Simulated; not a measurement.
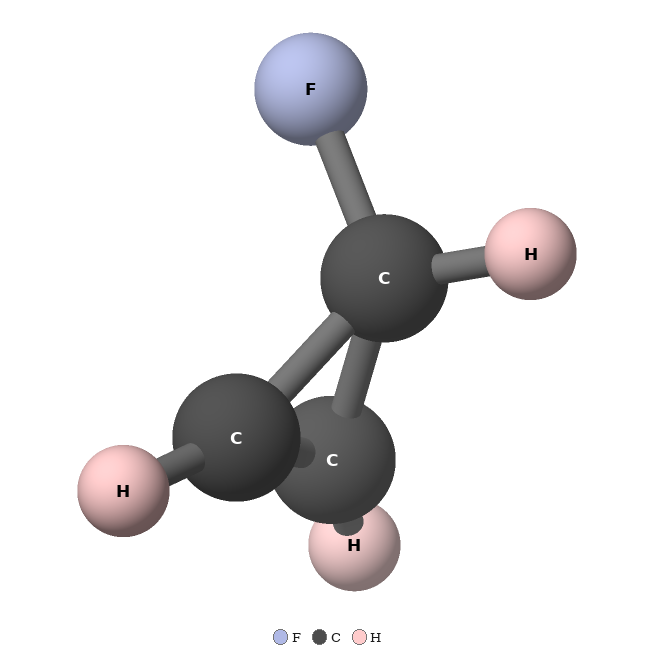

The picture shows a molecular structure as a ball-and-stick model. Every bond is drawn as one stick, whatever its order.

The geometry was computed by an optimisation with PBE0-D4/def2-TZVP. No frequency run is at hand to confirm it as a minimum.

**Which formula does it have?**

C3H3F, 7 atoms: 3 carbon, 3 hydrogen and 1 fluorine.

**How many atoms are distinct by symmetry?**

5: 1 F, 2 C, 1 C, 2 H, 1 H.

The parts below concern this one geometry. Atoms keep their numbers from picture to picture.

## Geometry

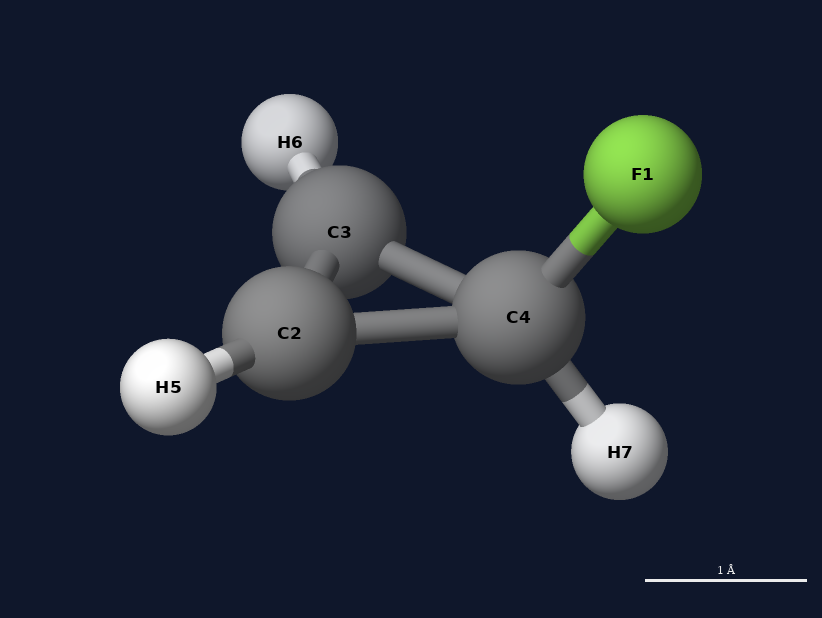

The atoms are numbered. No frequency run is at hand to confirm it as a minimum.

Which atoms are bonded, and how long are the bonds?

| bond | length (Å) |
| --- | --- |
| F1–C4 | 1.387 |
| C2–C3 | 1.300 |
| C2–C4 | 1.459 |
| C2–H5 | 1.077 |
| C3–C4 | 1.459 |
| C3–H6 | 1.077 |
| C4–H7 | 1.087 |

## Dipole moment

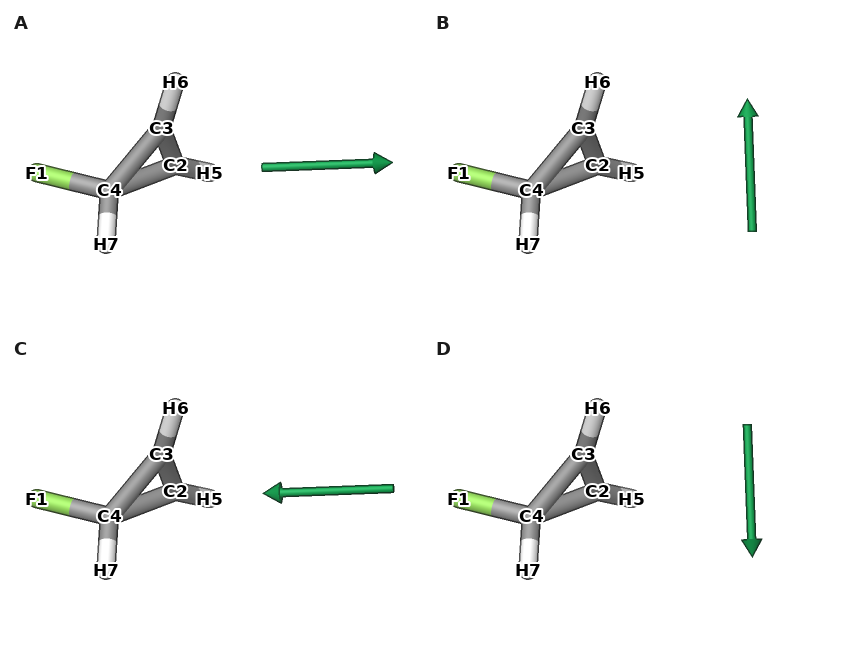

The same molecule four times, each with an arrow. No frequency run is at hand to confirm it as a minimum. Method: RKS PBE0-D4/def2-TZVP.

**Which arrow points along the dipole moment, from the negative to the positive end?**

A. The dipole moment is 2.26 D; it points from the side of F1 to the side of H5, H6 (the outermost atoms at the two ends).

## Charges

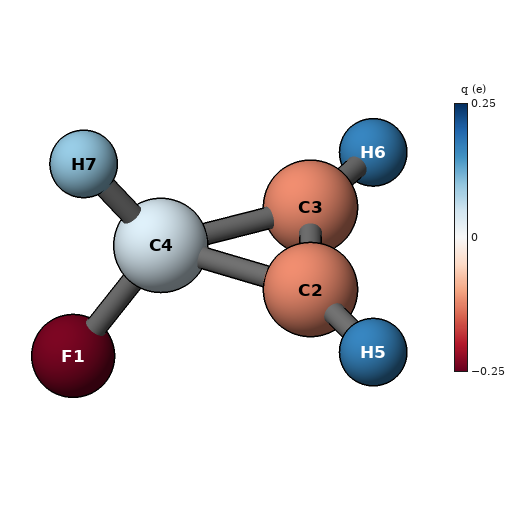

Atoms are coloured by their Mulliken charges. No frequency run is at hand to confirm it as a minimum. Level of theory: RKS PBE0-D4/def2-TZVP.

**Which atom carries the highest charge (most positive or least negative)?**

H5, H6 (0.17 e).

**And the lowest?**

F1 (−0.24 e).

List the Mulliken charges.

| atom | value (e) |
| --- | --- |
| F1 | −0.24 |
| C2 | −0.12 |
| C3 | −0.12 |
| C4 | 0.04 |
| H5 | 0.17 |
| H6 | 0.17 |
| H7 | 0.10 |

## Electronic properties

No frequency run is at hand to confirm it as a minimum. Method: RKS PBE0-D4/def2-TZVPP.

Computed properties:

- HOMO energy (Kohn–Sham orbital): −8.43 eV
- LUMO energy (Kohn–Sham orbital): −0.35 eV
- HOMO–LUMO gap: 8.07 eV
- dispersion correction: −7.5 kJ/mol

Mulliken values depend strongly on the basis set and can even reverse the polarity of a bond.

Wall-clock times with 7 atoms in the input: PBE0-D4/def2-TZVPP, 1.8 s; PBE0-D4/def2-TZVP, 14 s. They ran on 2 threads of Arm Neoverse V1. Launch command: `dft run in.yaml --threads 2 --pin off --events-out ev --progress --plain --max-ram 4352MiB`. This isn't a like-for-like benchmark. The hosts were shared, so the times are rough. The program was a development build.
